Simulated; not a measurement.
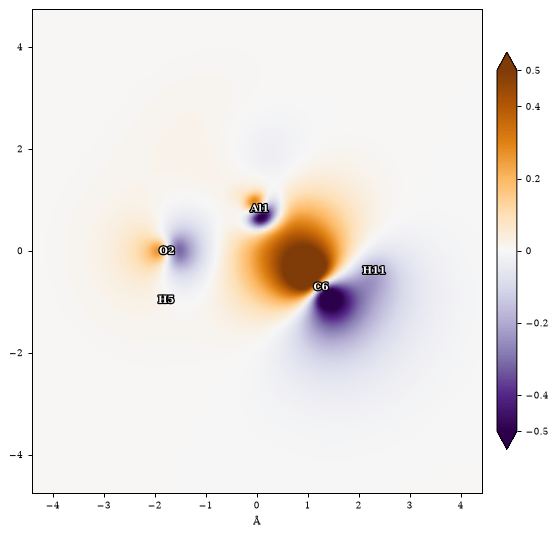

CH₇AlO₃. The HOMO on the plane of atoms O2, Al1 and C6 (values in Å⁻³ᐟ²; the overall sign is arbitrary).

The product side of a reaction path; geometry: PBE0-D4/def2-TZVP.

Theory: RKS PBE0-D4/def2-TZVPP.

```yaml
atoms:
  - { symbol: Al, position_ang: [0.3100, -0.0584, 0.3402] }
  - { symbol: O, position_ang: [0.1336, 1.5965, -0.7743] }
  - { symbol: O, position_ang: [0.6554, 0.4086, 1.9494] }
  - { symbol: O, position_ang: [1.6377, -0.4001, -0.7372] }
  - { symbol: H, position_ang: [-0.6886, 1.6860, -1.2666] }
  - { symbol: C, position_ang: [-1.4101, -0.9497, 0.0946] }
  - { symbol: H, position_ang: [0.8424, 1.3649, -1.4001] }
  - { symbol: H, position_ang: [1.4814, 0.8174, 2.1985] }
  - { symbol: H, position_ang: [2.3379, -1.0258, -0.5727] }
  - { symbol: H, position_ang: [-2.2316, -0.3907, 0.5544] }
  - { symbol: H, position_ang: [-1.4054, -1.9351, 0.5715] }
  - { symbol: H, position_ang: [-1.6627, -1.1138, -0.9580] }
```

### What is the character of this orbital?

By Hirshfeld shares it lies mainly on C6 (about 45 %), Al1 (about 15 %) and O4 (about 15 %). Its energy is −7.66 eV.

Time and hardware: the PBE0-D4/def2-TZVPP run behind this (12 atoms in its input) took 1.7 s of wall time on 8 threads of Intel Xeon at 2.6 GHz. Command: `dft run in.yaml --threads 8 --pin off --events-out ev --progress --plain --max-ram 19148MiB`. The host was shared with other jobs. The program was a development build.
